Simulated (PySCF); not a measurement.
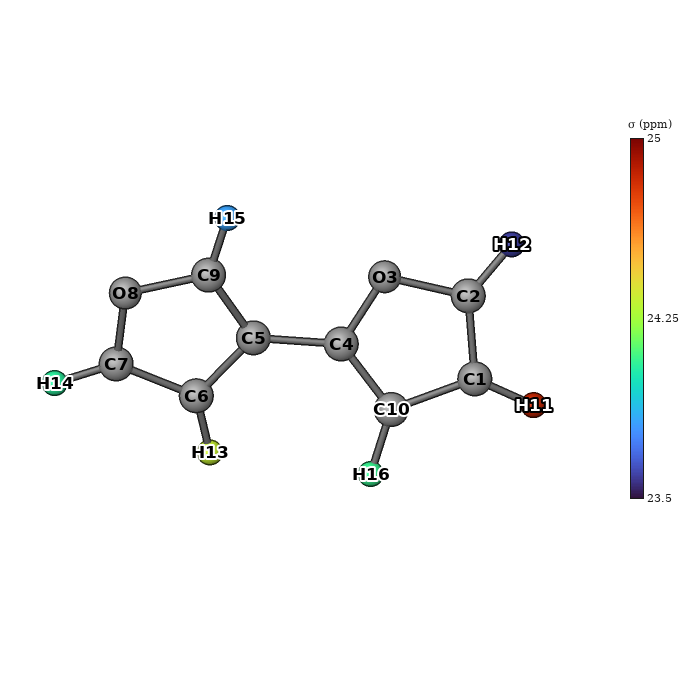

Atoms are coloured by their isotropic NMR shieldings (H only, the others grey). Geometry: a frame of a GFN2-xTB molecular-dynamics simulation, not a minimum. Level of theory: GIAO PBE0/pcSseg-1 NMR shielding, non-relativistic, gas phase (PySCF 2.14.0).

Q: Which H atom is the most shielded (lowest chemical shift)?

A: H11 (24.85 ppm).

Q: Which H atom is the least shielded (highest chemical shift)?

A: H12 (23.60 ppm).

Q: How wide is the range of H shifts?

A: 1.25 ppm.

List the isotropic NMR shieldings of the H atoms.

```json
{"atom": "H11", "σ (ppm)": "24.85"}
{"atom": "H12", "σ (ppm)": "23.60"}
{"atom": "H13", "σ (ppm)": "24.33"}
{"atom": "H14", "σ (ppm)": "24.06"}
{"atom": "H15", "σ (ppm)": "23.82"}
{"atom": "H16", "σ (ppm)": "24.08"}
```

Cost: the PBE0/pcSseg-1 NMR shielding run behind this (16 atoms in its input) needed 24 s of wall time on one thread of Arm Neoverse V2, with a peak memory of 0.89 GiB. The host was shared with other jobs, which can slow a run.
